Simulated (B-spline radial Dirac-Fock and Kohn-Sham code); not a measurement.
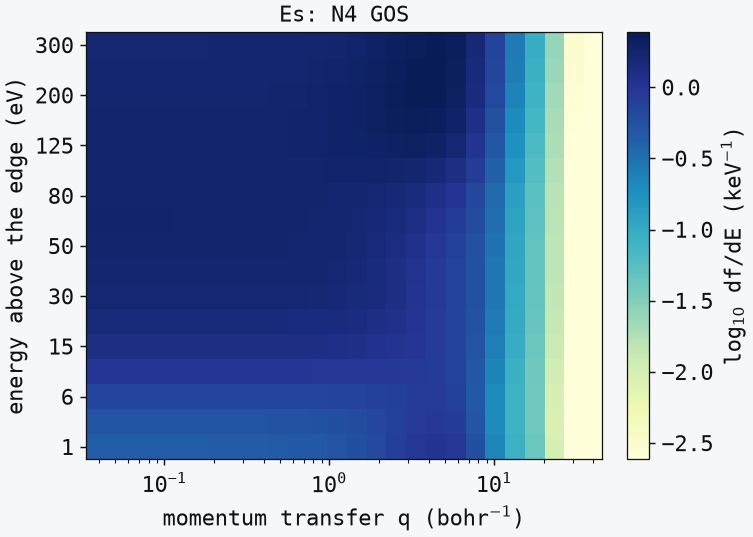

The generalised oscillator strength of one subshell against momentum transfer and energy above the edge (a Bethe surface; one row an energy, not to scale). Species: neutral einsteinium, N4 (4d3/2) edge at 1023.6 eV (a computed orbital energy). Method: first Born approximation, a Dirac–Hartree–Slater potential with a Latter tail, continuum alone (no white lines) (computed with a radial B-spline solver).

> Is there a maximum at finite q at 200 eV above the edge?

Yes, 2.41 keV⁻¹ near q = 4.4 bohr⁻¹.

> What is the optical limit 200 eV above the edge?

1.74 keV⁻¹.
